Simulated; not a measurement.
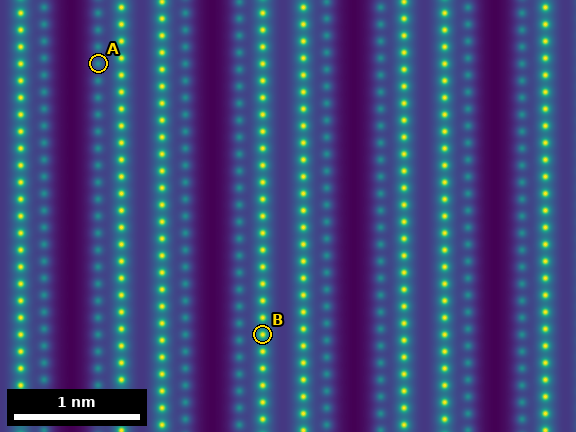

Map of the projected electrostatic potential of AcCl (R-3m, No. 166) along [310]. Computed as the sum of neutral-atom potentials (tabulated electron scattering factors, B = 0.3 Å²) projected along the beam and smoothed by 0.25 Å; brighter is more positive. The display is stretched by a gamma of 0.6; percentages refer to the linear signal. Structure: the geometry given to an electronic-structure calculation, possibly off equilibrium; the starting structure was generated, so it need not be a known form of this composition.

```cif
data_structure
_symmetry_space_group_name_H-M 'R-3m:H'
_symmetry_Int_Tables_number 166
_cell_length_a 4.1294
_cell_length_b 4.1294
_cell_length_c 33.8562
_cell_angle_alpha 90.000
_cell_angle_beta 90.000
_cell_angle_gamma 120.000
_cell_volume 499.96
loop_
_atom_site_label
_atom_site_type_symbol
_atom_site_symmetry_multiplicity
_atom_site_Wyckoff_symbol
_atom_site_fract_x
_atom_site_fract_y
_atom_site_fract_z
_atom_site_occupancy
Ac1 Ac 6 c 0.00000 0.00000 0.21459 1
Cl1 Cl 6 c 0.33333 0.66667 0.06362 1
```

> Name the elements in each circled column.

A: Cl (1 Cl per 10.93 Å along the beam; about 30 % of the brightest peak). B: Ac (1 Ac per 10.93 Å along the beam; the brightest kind). Brightness is counted from the darkest point of the image.

Run time: the PBEsol single point behind this (4 atoms in its input) was stopped at its time limit after 58 s of wall time on 4 threads (processor not recorded). The program was a development build.
